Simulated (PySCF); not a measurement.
NMR shielding calculation, with input and output: C₂H₅BFNS₂

The run: NMR shielding calculation of C₂H₅BFNS₂. Method and program: GIAO OPBE/pcSseg-1 NMR shielding, non-relativistic, gas phase (PySCF 2.14.0).

The run did not end well. The geometry comes from this level: GFN2-xTB.

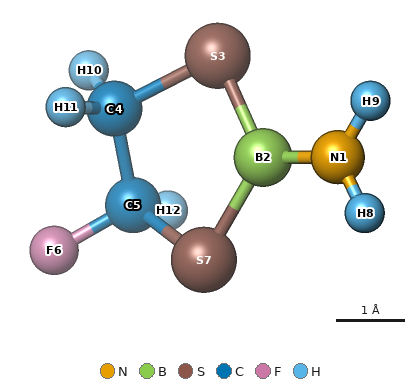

The structure as given in the input (ball-and-stick view, seen at a tilt; atoms are numbered from 1 in the order of the input).

### Input file
```
{"job": {"kind": "nmr", "xc": "OPBE", "basis": "pcSseg-1", "pop": true, "scf": {"max_cycle": 2, "guess": "random"}}, "charge": 0, "multiplicity": 1}
N      2.499973    -0.382131     0.472447
B      1.153701    -0.183055     0.227745
S      0.514477     0.288486    -1.408927
C     -1.164954     0.668435    -0.812061
C     -1.525496    -0.264161     0.329062
F     -2.624815     0.212904     0.977227
S     -0.115080    -0.401117     1.508510
H      2.863289    -0.671904     1.363860
H      3.211651    -0.250985    -0.225494
H     -1.859111     0.557346    -1.644330
H     -1.182230     1.701860    -0.459233
H     -1.770205    -1.276365    -0.016374
```

The first line tells a small driver script what to run in PySCF; the rest is the geometry in Å.

Machine: 1 CPU thread, shared host.

Launch command:
```bash
OMP_NUM_THREADS=1 python <driver script> task.json out
```

### The program's output
```
start from random orthonormal orbitals
final grid: 106576 points
cycle   1  E = -933.3437104907  dE = -5.677e+02  |g| = 3.316e+01  |ddm| = 1.907e+02
cycle   2  E = -702.2021550750  dE =  2.311e+02  |g| = 2.342e+01  |ddm| = 4.662e+01
SCF not converged, last energy = -702.2021550750
```

### Outcome

| quantity | value |
| --- | --- |
| outcome | not converged |
| total energy | −702.202155 hartree |
| HOMO | −3.50 eV |
| LUMO | −2.76 eV |
| dipole moment | 244.69 D |
| wall time | 2.9 s |
| peak memory | 0.51 GiB |

### What went wrong

Some settings of this run were drawn to be unusual or wrong. The run did not converge. At least one of its steps failed, so the values that rest on that step are not results.

Hardware used: one thread of AMD EPYC 9R45. The machine was shared with other jobs.
